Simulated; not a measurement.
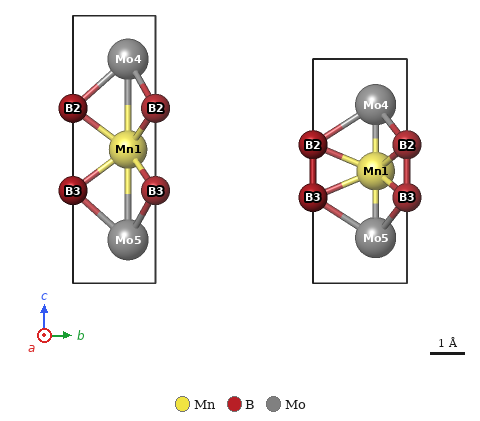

Two geometries of a crystal of MnB2Mo2 (a generated structure, set up in P-6m2) (coarse preliminary run), drawn at one scale. One is the start of a relaxation, the other its converged end. Style: ball-and-stick. Shown: the cell of the calculation, along the a axis.

The calculation used DFT PBE, scalar-relativistic, plane waves, PAW. (plane-wave cutoff 420 eV; k-point mesh 6 × 6 × 4; occupations gaussian; smearing width 0.1 eV; collinear spin; cell and atoms relaxed; force threshold 0.04 eV/Å; at most 70 steps)

**Which geometry has the lower energy?**

The left one is the relaxed one. After 9 accepted moves (11 points after the start) the energy has fallen by 718 meV per atom. The largest force component goes from 6.8 to 0.0034 eV/Å. Pressure: 27.30 GPa at the start and 0.09 GPa at the end. At 2 points the geometry stayed and the basis and grid were re-selected for the new cell (energy shift of 4.9 meV per atom at most each time). The largest moves relative to the cell, 0.33 Å, are those of Mo4 and Mo5. Mo5 goes along −c. By element the largest moves are Mo 0.33 Å, B 0.29 Å. Mn stays in place. The drawn cell changes as follows: a = b 3.268 → 2.871 Å (−12.2 %), c 6.760 → 8.066 Å (+19.3 %); the volume changes by −7.9 %. Some distances before and after: B2–B3 1.590 → 2.479 Å, Mn1–Mo4 2.004 → 2.721 Å, Mo4–Mo4 3.268 → 2.871 Å, Mo4–Mo5 2.753 → 2.623 Å. Bonds break: B2–B3 (1.59 → 2.48 Å). Bond angles that change, for instance: Mn1–B3–Mo5 55.5° → 78.6°, Mn1–B3–Mn1 105.9° → 87.8°, B2–Mo4–B2 93.6° → 80.4°. The space group stays P-6m2 (No. 187). The program noted that the starting moments weren't kept. The run may lie on a higher electronic state than the lowest, so the end point isn't shown to be the ground-state structure. The run took 57 s on 1 thread of AMD EPYC 9R45 96-Core Processor (Zen 5), on a shared host, peak memory 0.44 GiB.
